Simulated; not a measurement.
# W(110) / 1 layer V(110) / W(110): conductance against the span of the transmission's k-mesh

Wanted: the least effort in the span of the transmission's k-mesh that serves for the transmission of W(110) / 1 layer V(110) / W(110).

Calculated with an electronic-structure code; plane-wave DFT, PBE, PAW files; ballistic transport by layer matching (Landauer), zero bias.

### Step 1. The starting structure

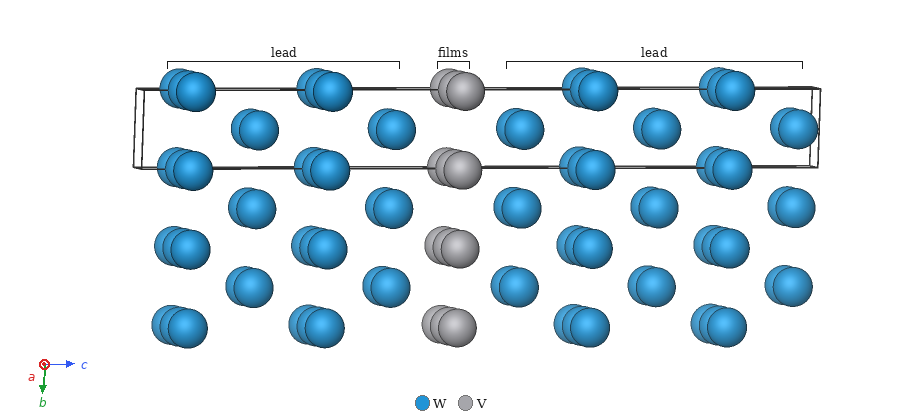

The cell as given, from the side, with the c axis across the page (tungsten blue, vanadium grey). 2×3×1 cells are drawn. Some periodic images of atoms are drawn too.

The cell holds 10 atoms: 9 W and 1 V. Its edges and angles: a = 2.741 Å, b = 2.741 Å, c = 22.097 Å, α = 90.0°, β = 90.0°, γ = 109.5°. It derives from W and V. Regions: lead, 9 atoms (9 W); films, 1 atom (1 V). The structure is stacked along c, and the current runs across the ab planes.

As a file:

```cif
data_structure
_symmetry_space_group_name_H-M 'P 1'
_symmetry_Int_Tables_number 1
_cell_length_a 2.7408
_cell_length_b 2.7408
_cell_length_c 22.0968
_cell_angle_alpha 90.000
_cell_angle_beta 90.000
_cell_angle_gamma 109.471
_cell_volume 156.50
loop_
_atom_site_label
_atom_site_type_symbol
_atom_site_fract_x
_atom_site_fract_y
_atom_site_fract_z
_atom_site_occupancy
W1 W 0.00000 0.00000 0.05064 1
W2 W 0.50000 0.50000 0.15191 1
W3 W 0.00000 0.00000 0.25319 1
W4 W 0.50000 0.50000 0.35446 1
V5 V 0.00000 0.00000 0.44936 1
W6 W 0.50000 0.50000 0.54426 1
W7 W 0.00000 0.00000 0.64554 1
W8 W 0.50000 0.50000 0.74681 1
W9 W 0.00000 0.00000 0.84809 1
W10 W 0.50000 0.50000 0.94936 1
```

### Step 2. Rung 1

This rung of a ladder sets the span of the transmission's k-mesh to 10 Å, coarser than advised. Energies from -0.27 to 0.27 eV in steps of 0.036 eV cover the slope of the Fermi function at 300 K, so the program can form a conductance.

Contents of input.yaml:

```yaml
crystal:
  lattice:
    - [1.5824, -2.2378515411, 0.0]
    - [1.5824, 2.2378515411, 0.0]
    - [0.0, 0.0, 22.0968007151]
  atoms:
    - { symbol: W, position: [0.0, 0.0, 0.0506374558] }
    - { symbol: W, position: [0.5, 0.5, 0.1519123675] }
    - { symbol: W, position: [0.0, 0.0, 0.2531872792] }
    - { symbol: W, position: [0.5, 0.5, 0.3544621909] }
    - { symbol: V, position: [0.0, 0.0, 0.4493625442] }
    - { symbol: W, position: [0.5, 0.5, 0.5442628974] }
    - { symbol: W, position: [0.0, 0.0, 0.6455378091] }
    - { symbol: W, position: [0.5, 0.5, 0.7468127208] }
    - { symbol: W, position: [0.0, 0.0, 0.8480876325] }
    - { symbol: W, position: [0.5, 0.5, 0.9493625442] }
kpoints:
  mp_grid: { grid: [12, 12, 2] }
hamiltonian:
  xc: pbe
scf:
  occupations: { method: fermi_dirac, width: 0.1 }
output:
  transmission: { leads: [[0, 1]], kmesh: [4, 4], e_range: [-0.27, 0.27], de: 0.036 }
```

Started as:

```console
dft run input.yaml --threads 4 --pin off --max-ram 8192MiB --backend cpu --events-out ev --progress --plain --runs-dir out
```

Numbers of over 12 decimals in the logs are rounded to 6 here.

Output:

```text
Engine: dft, x86_64-unknown-linux-gnu
Pseudopotentials: kind: paw
Pseudopotential: W, paw, valence charge 14, recommended cutoff 420 eV (normal), W.paw
Pseudopotential: V, paw, valence charge 13, recommended cutoff 420 eV (normal), V.paw
Functional definition: PBE
  parameter kappa = 0.804
  parameter beta = 0.066725
  exchange = pbe_x(kappa = kappa, mu = beta*pi^2/3)
  correlation = pbe_c(beta = beta)
Crystal: 10 atoms, lattice volume = 156.497 Å³
Basis set: ecut = 420 eV, 3103 PW (Γ)
Bands: 84, of which v1, the nominal top of the filled ones, is band 70 counted from 1 (69 counted from 0)
Symmetry: 8 space group operations
Space group: Cmmm (ITA 65), of the structure as read, at distance tolerance 5.4e-5 Å
k-points: 86 of 288
Non-local potential: W, projectors of the file, l = 0: 3, l = 1: 2, l = 2: 2, l = 3: 1
Non-local potential: V, projectors of the file, l = 0: 3, l = 1: 2, l = 2: 3, l = 3: 1
PAW form: soft (Blöchl's): semilocal exchange-correlation on the pseudo side does not see the compensation charge
PAW one-centre angular grid: W, 590 points (default); XC on 64 Gauss nodes
PAW one-centre angular grid: V, 590 points (default); XC on 64 Gauss nodes
Initial density: superposition of atomic densities (neutral atoms: chi_scale 0, normalization atom), corrected by the library's trained network
Initial wavefunctions: pseudopotential atomic-orbital guess
Functional: x = pbe(κ = 0.804, μ = 0.219515), c = pbe(β = 0.066725)
SCF iter   1: F=—  HF=-96376.090323 eV  |F-HF|=—  |Δ(HF+E_count)|=         —  Δρ=6.17e-3  dr2=1.40e0  ethr=1.77e-3  ⟨swp⟩=4.2  Hψ=26234  notcnv=0
preconditioner: auto → Kerker (q_TF=auto, 2.675 Å⁻¹)  [metal: Δε(μ)=0.002 eV  Ē_g=5.049 eV  σ=0.100 eV  W_gap=0.00  n_scr=46 (ndim 8)  ℏωp=22.8 eV  f_vac=0.000  D(μ)=4.86/eV (n_scr^D=16)]
SCF iter   2: F=—  HF=-96376.077740 eV  |F-HF|=—  |Δ(HF+E_count)|=   1.26e-2  Δρ=3.18e-3  dr2=5.88e-1  ethr=1.01e-3  ⟨swp⟩=1.0  Hψ=8346  notcnv=0  defer=1
SCF iter   3: F=—  HF=-96376.070114 eV  |F-HF|=—  |Δ(HF+E_count)|=   7.63e-3  Δρ=4.68e-4  dr2=1.35e-2  ethr=4.23e-4  ⟨swp⟩=1.0  Hψ=7198  notcnv=0  defer=1
SCF iter   4: F=—  HF=-96376.069881 eV  |F-HF|=—  |Δ(HF+E_count)|=   2.33e-4  Δρ=1.81e-4  dr2=3.64e-4  ethr=9.69e-6  ⟨swp⟩=1.0  Hψ=7197  notcnv=0  defer=1
SCF iter   5: F=—  HF=-96376.069867 eV  |F-HF|=—  |Δ(HF+E_count)|=   1.39e-5  Δρ=4.91e-5  dr2=2.80e-5  ethr=2.62e-7  ⟨swp⟩=1.9  Hψ=7707  notcnv=0  defer=1
SCF iter   6: F=—  HF=-96376.069843 eV  |F-HF|=—  |Δ(HF+E_count)|=   2.36e-5  Δρ=1.11e-5  dr2=1.52e-6  ethr=2.02e-8  ⟨swp⟩=1.8  Hψ=7771  notcnv=0  defer=1
SCF iter   7: F=—  HF=-96376.069843 eV  |F-HF|=—  |Δ(HF+E_count)|=   4.71e-8  Δρ=3.15e-6  dr2=1.84e-7  ethr=7.19e-11  ⟨swp⟩=6.2  Hψ=19607  notcnv=0
SCF iter   8: F=-96376.069843 eV  HF=-96376.069843 eV  |F-HF|=1.28e-8  |Δ(HF+E_count)|=   9.71e-9  Δρ=9.25e-7  dr2=1.32e-8  ethr=7.19e-11  ⟨swp⟩=2.0  Hψ=13235  notcnv=0
SCF 1 converged in 8 iterations: F = -96376.069843 eV  dr2 = 1.32e-8
  greatest PAW one-centre occupation: 1.000 electrons in one spin orbital (limit 2), on the V atom at site 4 (counted from 0), in its partial waves of l = 0
transmission: 28 of 266 steps passed
transmission: 54 of 266 steps passed
[...]
transmission: 266 of 266 steps passed
SCF converged after 8 iterations
Free energy (F): -96376.069843 eV
Harris-Foulkes:  -96376.069843 eV  (|F-HF|=1.28e-8)
Internal energy: -96375.908183 eV  (E = F + TS)
E sigma→0 (E₀):  -96375.989013 eV
Entropy (-TS):   -0.161660 eV (-16.166 meV/atom)
Fermi energy:    21.935534 eV
--- Per-component energies (eV) ---
  E_band       = -879.621473
  E_kinetic    = 4388.952152
  E_local      = -6324.041957  (includes V_loc(G=0)·N_el)
  E_nonlocal   = -42.394294
  E_hartree    = 2367.970710
  E_xc         = -2534.485300
  E_vxc        = -2316.613337  (∫ρ·V_xc dr)
  E_paw        = -78174.520594  (= ΣΔE_a)
  E_vpaw       = -1321.465475  (= ΣTr[D̂ρ^β])
  E_aug_tail   = -0.000251  (compensation charges beyond the density's cutoff)
  E_ewald      = -16057.388648
  E_smearing   = -0.161660  (= −TS)
  E_closure    = -0.000000  (closes the sum)
  Σ components = -96376.069843   (vs F -96376.069843, Δ=0.00e0)
--- Band table (eV; the first three rows and the last of 86) ---
  k-point 0: bands = [... 66 lower, 21.2776, 21.3996, 21.5768, 21.8484, 21.8628, 21.9302, 22.5928, 22.6871, ... 10 higher]
  k-point 1: bands = [... 66 lower, 21.0666, 21.0900, 21.8398, 21.8483, 21.8876, 21.8939, 22.3823, 22.8787, ... 10 higher]
  k-point 2: bands = [... 66 lower, 21.1923, 21.3575, 21.4433, 21.6176, 21.7772, 21.9658, 22.4825, 22.9115, ... 10 higher]
  k-point 85: bands = [... 66 lower, 22.2624, 22.2801, 22.7526, 22.7959, 23.8608, 23.8971, 23.9006, 23.9333, ... 10 higher]
--- Transmission ---
  basis      : 63 plane waves across, 38 finite elements along
  points     : 7, standing for a mesh of 4 x 4
  filling    : by the input's occupations and mesh, since the crystals that have channels conduct as metals do. If one of these is a semiconductor, that mesh has misplaced its level
  energies   : 16 from -0.270000 to 0.270000 eV about the Fermi level, 0.036000 eV apart; the leads are filled to 0.000000 eV, and channels, transmission and decay are at 0.018000 eV
  crystal 0  : W1, at the sites [0, 1], period 2.2379 Å, over 20.14 Å; its Hamiltonian steps by up to 3.5 meV
    offset         : up to 0.0000 Å between an atom of the period and one for which it stands
    filled         : 31.1 meV over the level at which it is neutral
    channels       : 8.750000e-1 a spin
    conductance    : 9.7832e14 S/m² at 300 K; may be off by some 0.0 % by where its bands' edges are placed, 213.2 % from the k-mesh, 1.4 % from the distance to neutral
    slowest decay  : 0.0630 /Å at (0.5000, 0.2500)
  junction   : crystal 0 to crystal 0, -0.70 to 19.16 Å
    transmission   : 6.853678e-1 a spin
    conductance    : 7.3619e14 S/m² at 300 K (2.1166e15 on every other point, 7.3649e14 on every other energy)
    error estimate : 0.0 % from the energy spacing and 0.0 % from band edges of the leads and from resonances (wavevectors taken as independent; lower de), 285.4 % from the k-mesh, 0.6 % from the steps of its leads' Hamiltonians or their offsets (lay more layers), 2.9 % from the distance to neutral
    resistance     : 3.3606e-4 Ω µm² beyond half of each lead's own
```

It took 18 s on 4 threads of Intel Xeon Platinum 8488C (Sapphire Rapids), shared host; peak memory 1.1 GiB; 67 s of CPU time.

The column dr2 measures how far the density is from self-consistency, as an energy; F and HF (Harris–Foulkes) agree once it is small.

The run finished; it serves as a test, and its numbers are not taken as the result.

### Step 3. Rung 2

This rung of a ladder sets the span of the transmission's k-mesh to 20 Å, coarser than advised.

input.yaml, as its differences from that of step 2:

```diff
@@ -23,2 +23,2 @@
 output:
-  transmission: { leads: [[0, 1]], kmesh: [4, 4], e_range: [-0.27, 0.27], de: 0.036 }
+  transmission: { leads: [[0, 1]], kmesh: [8, 8], e_range: [-0.27, 0.27], de: 0.036 }
```

Output:

```text
[...]
Crystal: 10 atoms, lattice volume = 156.497 Å³
Basis set: ecut = 420 eV, 3103 PW (Γ)
Bands: 84, of which v1, the nominal top of the filled ones, is band 70 counted from 1 (69 counted from 0)
Symmetry: 8 space group operations
[...]
k-points: 86 of 288
[...]
SCF iter   1: F=—  HF=-96376.090323 eV  |F-HF|=—  |Δ(HF+E_count)|=         —  Δρ=6.17e-3  dr2=1.40e0  ethr=1.77e-3  ⟨swp⟩=4.2  Hψ=26234  notcnv=0
[...]
SCF iter   8: F=-96376.069843 eV  HF=-96376.069843 eV  |F-HF|=1.28e-8  |Δ(HF+E_count)|=   9.71e-9  Δρ=9.25e-7  dr2=1.32e-8  ethr=7.19e-11  ⟨swp⟩=2.0  Hψ=13235  notcnv=0
SCF 1 converged in 8 iterations: F = -96376.069843 eV  dr2 = 1.32e-8
[...]
transmission: 80 of 798 steps passed
transmission: 160 of 798 steps passed
[...]
transmission: 798 of 798 steps passed
SCF converged after 8 iterations
Free energy (F): -96376.069843 eV
[...]
Internal energy: -96375.908183 eV  (E = F + TS)
E sigma→0 (E₀):  -96375.989013 eV
Entropy (-TS):   -0.161660 eV (-16.166 meV/atom)
Fermi energy:    21.935534 eV
[...]
--- Band table (eV; the first three rows and the last of 86) ---
  k-point 0: bands = [... 66 lower, 21.2776, 21.3996, 21.5768, 21.8484, 21.8628, 21.9302, 22.5928, 22.6871, ... 10 higher]
  k-point 1: bands = [... 66 lower, 21.0666, 21.0900, 21.8398, 21.8483, 21.8876, 21.8939, 22.3823, 22.8787, ... 10 higher]
  k-point 2: bands = [... 66 lower, 21.1923, 21.3575, 21.4433, 21.6176, 21.7772, 21.9658, 22.4825, 22.9115, ... 10 higher]
  k-point 85: bands = [... 66 lower, 22.2624, 22.2801, 22.7526, 22.7959, 23.8608, 23.8971, 23.9006, 23.9333, ... 10 higher]
--- Transmission ---
  basis      : 63 plane waves across, 38 finite elements along
  points     : 21, standing for a mesh of 8 x 8
[...]
filled         : 21.8 meV over the level at which it is neutral
    channels       : 5.937500e-1 a spin
[...]
slowest decay  : 0.0618 /Å at (-0.2500, 0.1250)
  junction   : crystal 0 to crystal 0, -0.70 to 19.16 Å
    transmission   : 4.168869e-1 a spin
[...]
resistance     : 7.4606e-4 Ω µm² beyond half of each lead's own
```

Run time: 20 s. Hardware: 4 threads; peak memory 1.1 GiB; 74 s of CPU time.

The run finished; it serves as a test, and its numbers are not taken as the result.

### Step 4. Rung 3

This rung of a ladder sets the span of the transmission's k-mesh to 35 Å.

input.yaml, as its differences from that of step 3:

```diff
@@ -23,2 +23,6 @@
 output:
-  transmission: { leads: [[0, 1]], kmesh: [8, 8], e_range: [-0.27, 0.27], de: 0.036 }
+  transmission:
+    leads: [[0, 1]]
+    kmesh: [14, 14]
+    e_range: [-0.27, 0.27]
+    de: 0.036
```

Output:

```text
[...]
Crystal: 10 atoms, lattice volume = 156.497 Å³
Basis set: ecut = 420 eV, 3103 PW (Γ)
Bands: 84, of which v1, the nominal top of the filled ones, is band 70 counted from 1 (69 counted from 0)
Symmetry: 8 space group operations
[...]
k-points: 86 of 288
[...]
SCF iter   1: F=—  HF=-96376.090323 eV  |F-HF|=—  |Δ(HF+E_count)|=         —  Δρ=6.17e-3  dr2=1.40e0  ethr=1.77e-3  ⟨swp⟩=4.2  Hψ=26234  notcnv=0
[...]
SCF iter   8: F=-96376.069843 eV  HF=-96376.069843 eV  |F-HF|=1.28e-8  |Δ(HF+E_count)|=   9.71e-9  Δρ=9.25e-7  dr2=1.32e-8  ethr=7.19e-11  ⟨swp⟩=2.0  Hψ=13235  notcnv=0
SCF 1 converged in 8 iterations: F = -96376.069843 eV  dr2 = 1.32e-8
[...]
transmission: 218 of 2166 steps passed
transmission: 434 of 2166 steps passed
[...]
transmission: 2166 of 2166 steps passed
SCF converged after 8 iterations
Free energy (F): -96376.069843 eV
[...]
Internal energy: -96375.908183 eV  (E = F + TS)
E sigma→0 (E₀):  -96375.989013 eV
Entropy (-TS):   -0.161660 eV (-16.166 meV/atom)
Fermi energy:    21.935534 eV
[...]
--- Band table (eV; the first three rows and the last of 86) ---
  k-point 0: bands = [... 66 lower, 21.2776, 21.3996, 21.5768, 21.8484, 21.8628, 21.9302, 22.5928, 22.6871, ... 10 higher]
  k-point 1: bands = [... 66 lower, 21.0666, 21.0900, 21.8398, 21.8483, 21.8876, 21.8939, 22.3823, 22.8787, ... 10 higher]
  k-point 2: bands = [... 66 lower, 21.1923, 21.3575, 21.4433, 21.6176, 21.7772, 21.9658, 22.4825, 22.9115, ... 10 higher]
  k-point 85: bands = [... 66 lower, 22.2624, 22.2801, 22.7526, 22.7959, 23.8608, 23.8971, 23.9006, 23.9333, ... 10 higher]
--- Transmission ---
  basis      : 63 plane waves across, 38 finite elements along
  points     : 57, standing for a mesh of 14 x 14
[...]
filled         : 121.6 meV under the level at which it is neutral
    channels       : 8.061224e-1 a spin
[...]
slowest decay  : 0.0408 /Å at (0.5000, 0.2143)
  junction   : crystal 0 to crystal 0, -0.70 to 19.16 Å
    transmission   : 6.205272e-1 a spin
[...]
resistance     : 3.5684e-4 Ω µm² beyond half of each lead's own
```

The job ended after 38 s (4 threads; peak memory 1.1 GiB; 2.2 min of CPU time).

This run has no spin polarisation, although V can carry a moment.

Numbers from this step:

```yaml
free_energy: -96376.0698 eV
energy_at_zero_smearing: -96375.9890 eV
fermi_energy: 21.94 eV
cell_area: 7.082 Å²
step_of_the_lead_s_potential: 3.5 meV
ballistic_conductance_of_the_lead: 8.98e14 S/m²
estimated_errors_of_the_lead_s_conductance: 0, 27.1, 9.6 % (band edges, k-mesh, distance from neutral)
lead_conductance_per_cell: 0.8213 G₀
conductance_of_the_junction: 6.80e14 S/m²
junction_conductance_per_cell: 0.6219 G₀
estimated_errors_of_the_junction_s_conductance: 0.1, 0, 24.3, 1, 3.3 % (energy step, band edges, k-mesh, leads' steps, distance from neutral)
area_resistance_that_the_stack_adds_contact_term_taken_off_spin_by_spin: 0.3568 fΩ m²
```

Per spin. Transmission, zone mean against energy, zero at the Fermi level:

| energy (eV) | transmission, zone mean |
| --- | --- |
| -0.270 | 0.600 |
| -0.234 | 0.606 |
| -0.198 | 0.612 |
| -0.162 | 0.626 |
| -0.126 | 0.632 |
| -0.090 | 0.630 |
| -0.054 | 0.628 |
| -0.018 | 0.627 |
| 0.018 | 0.621 |
| 0.054 | 0.610 |
| 0.090 | 0.612 |
| 0.126 | 0.601 |
| 0.162 | 0.591 |
| 0.198 | 0.575 |
| 0.234 | 0.582 |
| 0.270 | 0.568 |

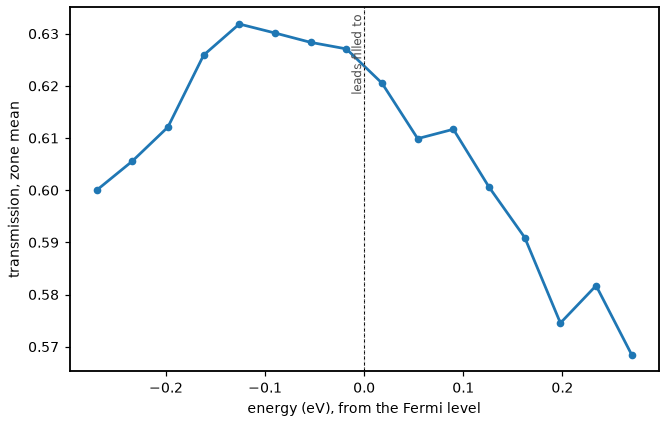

Transmission, zone mean against energy.

The lead's potential steps by 3.5 meV from period to period, small in itself. The program estimates the junction's conductance to 24 % from the k-mesh, 3.3 % from the leads' distance from neutral and 1 % from their steps.

### Step 5. Rung 4

This rung of a ladder sets the span of the transmission's k-mesh to 60 Å.

input.yaml, as its differences from that of step 4:

```diff
@@ -25,3 +25,3 @@
     leads: [[0, 1]]
-    kmesh: [14, 14]
+    kmesh: [24, 24]
     e_range: [-0.27, 0.27]
```

Output:

```text
[...]
Crystal: 10 atoms, lattice volume = 156.497 Å³
Basis set: ecut = 420 eV, 3103 PW (Γ)
Bands: 84, of which v1, the nominal top of the filled ones, is band 70 counted from 1 (69 counted from 0)
Symmetry: 8 space group operations
[...]
k-points: 86 of 288
[...]
--- Transmission ---
  basis      : 63 plane waves across, 38 finite elements along
  points     : 157, standing for a mesh of 24 x 24
[...]
filled         : 78.0 meV under the level at which it is neutral
    channels       : 8.055556e-1 a spin
[...]
slowest decay  : 0.0426 /Å at (0.3333, 0.1250)
  junction   : crystal 0 to crystal 0, -0.70 to 19.16 Å
    transmission   : 5.473806e-1 a spin
[...]
resistance     : 5.0486e-4 Ω µm² beyond half of each lead's own
[key lines of the parts left out:]
SCF converged after 8 iterations
Free energy (F): -96376.069843 eV
Fermi energy:    21.935534 eV
```

Elapsed: 69 s, on 4 threads; peak memory 1.1 GiB.

Numbers from this step:

```
ballistic conductance of the lead                                          : 8.61e14 S/m²
estimated errors of the lead's conductance                                 : 0, 9.9, 3.3 % (band edges, k-mesh, distance from neutral)
lead conductance per cell                                                  : 0.7870 G₀
conductance of the junction                                                : 6.00e14 S/m²
junction conductance per cell                                              : 0.5485 G₀
estimated errors of the junction's conductance                             : 0.2, 0, 12, 1.2, 0 % (energy step, band edges, k-mesh, leads' steps, distance from neutral)
area resistance that the stack adds (contact term taken off, spin by spin) : 0.5049 fΩ m²
```

The conductance of the junction is 6.0e14 S/m², 12 % under the 6.8e14 S/m² of the last finished run, within the error estimates, leads' steps apart, of 24 and 12 %.

### Step 6. Rung 5

This rung of a ladder sets the span of the transmission's k-mesh to 100 Å.

input.yaml, as its differences from that of step 5:

```diff
@@ -25,3 +25,3 @@
     leads: [[0, 1]]
-    kmesh: [24, 24]
+    kmesh: [40, 40]
     e_range: [-0.27, 0.27]
```

Output:

```text
[...]
Crystal: 10 atoms, lattice volume = 156.497 Å³
Basis set: ecut = 420 eV, 3103 PW (Γ)
Bands: 84, of which v1, the nominal top of the filled ones, is band 70 counted from 1 (69 counted from 0)
Symmetry: 8 space group operations
[...]
k-points: 86 of 288
[...]
--- Transmission ---
  basis      : 63 plane waves across, 38 finite elements along
  points     : 421, standing for a mesh of 40 x 40
[...]
filled         : 65.0 meV under the level at which it is neutral
    channels       : 8.000000e-1 a spin
[...]
slowest decay  : 0.0140 /Å at (-0.4750, 0.2750)
  junction   : crystal 0 to crystal 0, -0.70 to 19.16 Å
    transmission   : 5.386468e-1 a spin
[...]
resistance     : 5.4145e-4 Ω µm² beyond half of each lead's own
[key lines of the parts left out:]
SCF converged after 8 iterations
Free energy (F): -96376.069843 eV
Fermi energy:    21.935534 eV
```

Wall time 2.8 min (4 threads); peak memory 1.1 GiB; 9.1 min of CPU time.

This step gave:

* ballistic conductance of the lead: 8.66e14 S/m²
* estimated errors of the lead's conductance: 0, 7.3, 2.9 % (band edges, k-mesh, distance from neutral)
* lead conductance per cell: 0.7912 G₀
* conductance of the junction: 5.89e14 S/m²
* junction conductance per cell: 0.5387 G₀
* estimated errors of the junction's conductance: 0.1, 0, 5.2, 1.3, 0.6 % (energy step, band edges, k-mesh, leads' steps, distance from neutral)
* area resistance that the stack adds (contact term taken off, spin by spin): 0.5414 fΩ m²

The conductance of the junction is 5.9e14 S/m², 1.8 % under the 6.0e14 S/m² of the last finished run, within the error estimates, leads' steps apart, of 12 and 5.2 %.

(Part 1 of 2 ends here.)

[Logs are printed without paths, hosts, clocks, repeated set-up lines and the standing remarks that a program may print on its own settings, such as how far it seeks lower states.]

[Hosts, paths, dates, database ids (printed as entryN), source tags and the programs' standing remarks are cut or masked in the printed files.]
